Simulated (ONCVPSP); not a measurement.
**Pseudopotential generation for oxygen: ONCV, PBE**

Task: generate the file, and judge it by its errors in other configurations, its logarithmic derivatives, its ghosts and its cutoff.

Method: ONCVPSP 4.0.1.1 (patched build), PBE, scalar-relativistic.

### Step 1. The design

Typed settings, in words:

```json
{"element": "oxygen (O, Z = 8)", "type": "optimised norm-conserving Vanderbilt (ONCV)", "frozen core": "[He]", "valence charge": "6", "reference configuration": "2s2 2p3 (charge +1)", "partial waves": "2s: rc 0.60 bohr, ncon 4, nbas 9, qcut 11.4 1/bohr, 2 projectors, debl 0.4 Ha; 2p: rc 1.85 bohr, ncon 3, nbas 6, qcut 7.4 1/bohr, 2 projectors, debl 2.5 Ha; d scattering state at 0.04 Ha: rc 1.40 bohr, ncon 3, nbas 6, qcut 6.3 1/bohr, 2 projectors, debl 1.6 Ha", "local potential": "polynomial inside 0.50 bohr (lpopt 5, dvloc0 0 Ha)", "core correction": "not asked for"}
```

The nodes and maxima of the atom's own shells, from an earlier all-electron run, set the scale for the radii.

All-electron outer shells of the reference configuration (PBE, scalar-relativistic, ld1.x):

```tsv
shell	level (eV)	outermost node (bohr)	outermost maximum (bohr)
1s	-533.57	–	0.13
2s	-39.66	0.28	0.86
2p	-24.45	–	0.79
```

### Step 2. The generation run

O.dat reads:

```
# ATOM AND REFERENCE CONFIGURATION
# atsym  z   nc   nv     iexc    psfile
  O 8.00    1    2        4      upf
#
#   n    l    f
    1    0    2.00
    2    0    2.00
    2    1    3.00
#
# PSEUDOPOTENTIAL AND OPTIMIZATION
# lmax
    2
#
#   l,   rc,      ep,       ncon, nbas, qcut
    0    0.60    0.00    4    9   11.40
    1    1.85    0.00    3    6    7.40
    2    1.40    0.04    3    6    6.30
#
# LOCAL POTENTIAL
# lloc, lpopt,  rc(5),   dvloc0
    4    5    0.50    0.00
#
# VANDERBILT-KLEINMAN-BYLANDER PROJECTORs
# l, nproj, debl
    0    2    0.40
    1    2    2.50
    2    2    1.60
#
# MODEL CORE CHARGE
# icmod, fcfact, rcfact
    0    0.00    0.00
#
# LOG DERIVATIVE ANALYSIS
# epsh1, epsh2, depsh
   -3.00    5.00    0.02
#
# OUTPUT GRID
# rlmax, drl
    6.00    0.01
#
# TEST CONFIGURATIONS
# ncnf
    4
# nvcnf
#   n    l    f
    2
    2    0    2.00
    2    1    4.00
#
    2
    2    0    2.00
    2    1    2.00
#
    2
    2    0    2.00
    2    1    1.00
#
    2
    2    0    2.00
    2    1    0.00
#
```

On the command line:

```sh
$ oncvpsp.x < O.dat > O.out
```

The output, O.out (without the consistency checks and plot data):

```text
ONCVPSP  (Optimized Norm-Conservinng Vanderbilt PSeudopotential)
scalar-relativistic version 4.0.1.1, modified

#   n    l    f        energy (Ha)
    1    0    2.00    -1.9608191E+01
    2    0    2.00    -1.4576146E+00
    2    1    3.00    -8.9851879E-01

Reference configufation results
  iterations    21
  all-electron total energy (Ha)   -7.43980121D+01

Begin loop to  construct optimized pseudo wave functions
and semi-local pseudopoentials for all angular momenta

WARNING wellstate: negative energy specified for n= 3 l=  0
WARNING scattering state with energy  0.25000000
WARNING will be used for the first projector

   Wellstate for l =  0  n =  3
     eigenvalue =   0.2500
     asymptotic potential =   0.7500
     half-point radius =  2.5214

Calculating optimized projector #   1

 for l=   0

    Fraction of norm inside rc  0.124710
    Optimizing pswf for qcut=  11.39 a_B^-1,  ecut=  64.87 Ha
    Residual kinetic energy error=  1.43D-03 Ha

    Energy error per electron        Cutoff
         Ha          eV             Ha
         0.01000     0.27211       28.26
         0.00100     0.02721      128.95
         0.00010     0.00272      620.62
         0.00001     0.00027      806.19

Calculating optimized projector #   2

 for l=   0

    Fraction of norm inside rc  0.027536
    Optimizing pswf for qcut=  11.39 a_B^-1,  ecut=  64.87 Ha
    Residual kinetic energy error=  5.94D-04 Ha

    Energy error per electron        Cutoff
         Ha          eV             Ha
         0.01000     0.27211       25.86
         0.00100     0.02721       50.52
         0.00010     0.00272      578.33
         0.00001     0.00027      869.67

   Wellstate for l =  1  n =  4
     eigenvalue =   1.6015
     asymptotic potential =   2.1015
     half-point radius =  3.3309

Calculating optimized projector #   1

 for l=   1

    Fraction of norm inside rc  0.893579
    Optimizing pswf for qcut=   7.40 a_B^-1,  ecut=  27.37 Ha
    Residual kinetic energy error=  2.46D-06 Ha

    Energy error per electron        Cutoff
         Ha          eV             Ha
         0.01000     0.27211       15.63
         0.00100     0.02721       19.56
         0.00010     0.00272       22.64
         0.00001     0.00027       25.67

Calculating optimized projector #   2

 for l=   1

    Fraction of norm inside rc  0.195231
    Optimizing pswf for qcut=   7.40 a_B^-1,  ecut=  27.37 Ha
    Residual kinetic energy error=  2.00D-05 Ha

    Energy error per electron        Cutoff
         Ha          eV             Ha
         0.01000     0.27211       17.36
         0.00100     0.02721       21.67
         0.00010     0.00272       25.15
         0.00001     0.00027       34.26

   Wellstate for l =  2  n =  3
     eigenvalue =   0.0400
     asymptotic potential =   0.5400
     half-point radius =  7.2504

   Wellstate for l =  2  n =  4
     eigenvalue =   1.6400
     asymptotic potential =   2.1400
     half-point radius =  3.1893

Calculating optimized projector #   1

 for l=   2

    Fraction of norm inside rc  0.012699
    Optimizing pswf for qcut=   6.30 a_B^-1,  ecut=  19.87 Ha
    Residual kinetic energy error=  9.65D-06 Ha

    Energy error per electron        Cutoff
         Ha          eV             Ha
         0.01000     0.27211        2.57
         0.00100     0.02721        7.53
         0.00010     0.00272       13.81
         0.00001     0.00027       19.94

Calculating optimized projector #   2

 for l=   2

    Fraction of norm inside rc  0.149678
    Optimizing pswf for qcut=   6.30 a_B^-1,  ecut=  19.87 Ha
    Residual kinetic energy error=  4.71D-04 Ha

    Energy error per electron        Cutoff
         Ha          eV             Ha
         0.01000     0.27211       11.57
         0.00100     0.02721       18.09
         0.00010     0.00272       23.96
         0.00001     0.00027       56.50

Construct Vanderbilt / Kleinmman-Bylander projectors

B matrix Hermiticity error, ll=   0
   1   2    7.0553E-05

  Orthonormal projector coefficients -8.9530E+01  1.1536E+01

B matrix Hermiticity error, ll=   1
   1   2   -8.9026E-05

  Orthonormal projector coefficients -6.9161E+00 -1.3202E+00

B matrix Hermiticity error, ll=   2
   1   2    9.2200E-06

  Orthonormal projector coefficients -1.5729E+01 -2.9724E+00

Pseudoatom total energy  -14.887861

Diagnostic tests using Vanderbilt-Kleinman-Bylander pseudopotentials
  1 or more projectors used as specified by nproj input data

   l    rcore       rmatch      e in        delta e   norm test  slope test

   0   0.6031116   0.6214234  -1.4576146   0.0000131   1.0000691   1.0000492
   0   0.6031116   0.6214234   0.2500000   0.0001373   1.0003036   1.0003036

   1   1.8570265   1.9134098  -0.8985188  -0.0000068   1.0000280   1.0000268
   1   1.8570265   1.9134098   1.6014812  -0.0000414   1.0000728   1.0000728

   2   1.4018870   1.4444513   0.0400000  -0.0000773   1.0000702   1.0000702
   2   1.4018870   1.4444513   1.6400000  -0.0000452   1.0001177   1.0001177

 Testing for bound ghosts
   n   l    E NL Schr. Eq   E Basis Diag.   E Cutoff

       0                      -14.928785    950.61  WARNING - GHOST(-)
   1   0       -1.457602       -1.108012    950.61

   2   1       -0.898526       -0.898064     44.98

   3   2       -0.066367        0.296572     91.97

 Testing for highly-localized positive-energy ghosts
       l    <radius>/rc     E Basis Diag.   E Cutoff

       2        0.531161        4.082454     91.97  WARNING - GHOST(+)

Test configuration 0

   n   l     f        eae           eps        diff
   1   0  2.0000  -19.60819054
   2   0  2.0000   -1.45761465   -1.45760150    1.31D-05
   2   1  3.0000   -0.89851879   -0.89852560   -6.81D-06

    Total energies and differences
      AE_ref= -7.43980121D+01  AE_tst= -7.43980121D+01  dif=  0.00D+00
      PS_ref= -1.48878614D+01  PS_tst= -1.48878614D+01  dif= -3.20D-14
      PSP excitation error=  3.20D-14

Test configuration 1

   n   l     f        eae           eps        diff
   1   0  2.0000  -18.91476935
   2   0  2.0000   -0.88057190   -0.87872227    1.85D-03
   2   1  4.0000   -0.33186936   -0.33620702   -4.34D-03

    Total energies and differences
      AE_ref= -7.43980121D+01  AE_tst= -7.50018258D+01  dif= -6.04D-01
      PS_ref= -1.48878614D+01  PS_tst= -1.54949884D+01  dif= -6.07D-01
      PSP excitation error=  3.31D-03

Test configuration 2

   n   l     f        eae           eps        diff
   1   0  2.0000  -20.49678569
   2   0  2.0000   -2.14418580   -2.13644642    7.74D-03
   2   1  2.0000   -1.58911092   -1.56646736    2.26D-02

    Total energies and differences
      AE_ref= -7.43980121D+01  AE_tst= -7.31637494D+01  dif=  1.23D+00
      PS_ref= -1.48878614D+01  PS_tst= -1.36629382D+01  dif=  1.22D+00
      PSP excitation error=  9.34D-03

Test configuration 3

   n   l     f        eae           eps        diff
   1   0  2.0000  -21.56493167
   2   0  2.0000   -2.92121457   -2.88996156    3.13D-02
   2   1  1.0000   -2.38713604   -2.31410952    7.30D-02

    Total energies and differences
      AE_ref= -7.43980121D+01  AE_tst= -7.11841145D+01  dif=  3.21D+00
      PS_ref= -1.48878614D+01  PS_tst= -1.17284048D+01  dif=  3.16D+00
      PSP excitation error=  5.44D-02

Test configuration 4

   n   l     f        eae           eps        diff
   1   0  2.0000  -22.80204874
   2   0  2.0000   -3.77503404   -3.69781579    7.72D-02

    Total energies and differences
      AE_ref= -7.43980121D+01  AE_tst= -6.83579341D+01  dif=  6.04D+00
      PS_ref= -1.48878614D+01  PS_tst= -9.01523337D+00  dif=  5.87D+00
      PSP excitation error=  1.67D-01
```

It took 2.6 s on 1 thread of Intel Xeon Platinum 8559C, shared host.

The projector energies used in the s channel were -1.458, 0.250 Ha; the program set a typed value aside.

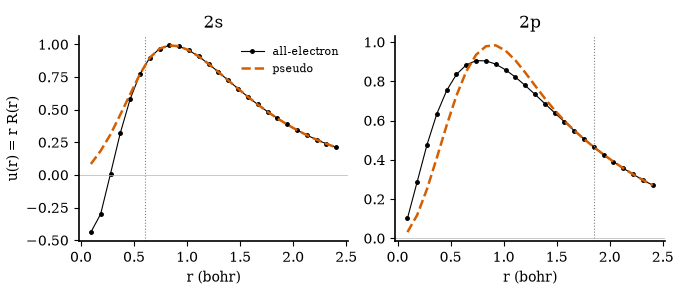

Bound waves of the atom and their pseudo partners (2s, 2p), with the matching radii dotted. The curves join 26 sampled radii.

### Step 3. Transferability, from the output's test configurations

The tests as a table, with energies relative to 2s2 2p3.

```tsv
valence configuration	charge	ΔE all-electron (eV)	error AE − PS (meV)
2s2 2p4	0	-16.431	+90
2s2 2p2	+2	33.586	+254
2s2 2p1	+3	87.453	+1480
2s2 2p0	+4	164.347	+4544
```

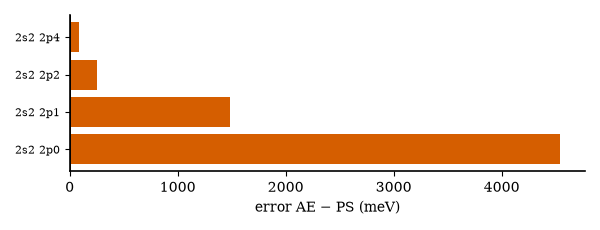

Error of the potential in each test configuration.

### Step 4. Logarithmic derivatives

Taken from the files of the generation run. The phase is arctan(r·R′/R) of the radial function R, unwrapped, with energies in Ha. A pole is an energy at which the radial function vanishes at the test radius. The pseudo phase is shifted by a multiple of π to meet the all-electron one at the reference energy. Levels narrower than the energy grid can be missing from the poles. The last column is the largest difference on the grid between −0.5 and +0.5 Ha.

```tsv
channel	radius (bohr)	reference (Ha)	poles AE	poles PS	window around the reference with phases within 0.05 rad (Ha)	largest difference near zero (rad)
s	0.61	-1.46	none	none	the whole range	0.000
p	1.88	-0.90	-0.61, 3.80	-0.61, 3.64	below 4.4	0.006
d	1.42	0.04	4.77	3.88	below 3.8	0.000
```

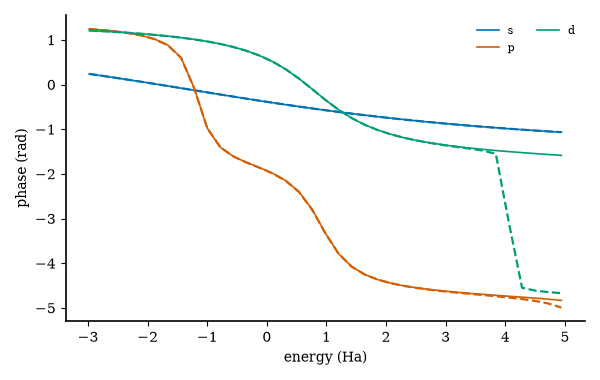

All-electron (solid) and pseudo (dashed) phases against energy.

### Step 5. Convergence and ghost test

From the same output: the cutoffs (Ha) at which the residual kinetic energy of the hardest occupied pseudo-wave falls to 1 and 0.1 mHa per electron are 129 Ha and 621 Ha.

The program's own ghost test: GHOST(-) flagged for s at -406.2 eV; GHOST(+) flagged for d at 111.1 eV.

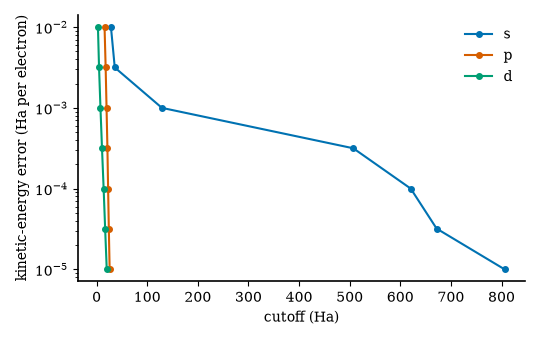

Convergence profile of the first projector's wave in each channel.

### Step 6. What came out

```
                                                quantity                   value
  cutoffs for 1 and 0.1 mHa per electron, occupied waves       129 Ha and 621 Ha
                                            bound ghosts         s at -406.23 eV
                                          GHOST(+) flags             d at 111 eV
                            largest test error (AE − PS)  +4544 meV, for 2s2 2p0
largest phase difference near zero energy, channels read               0.006 rad
                 projector energies reset by the program     s: -1.458, 0.250 Ha
```

A bound ghost (s) makes it unfit for use: electrons can fall into a state that the atom doesn't have. The worst unpolarised test, 2s2 2p0, is off by 4544 meV on 164.3 eV; by total energies transferability rates as poor. That test lies far up in energy; among those under 40 eV, nearer to bonding, the largest error is 254 meV. It counts as very hard, with 129 Ha needed at the looser tolerance. The tighter tolerance needs 621 Ha, and converged work needs a cutoff nearer that. At the looser tolerance the 2s wave is the slowest; 2p needs 20 Ha. Near zero energy the phases of the channels with partial waves agree within 0.006 rad. The program also flags highly localised states, GHOST(+) (d). All of this concerns the isolated atom, not yet a solid.
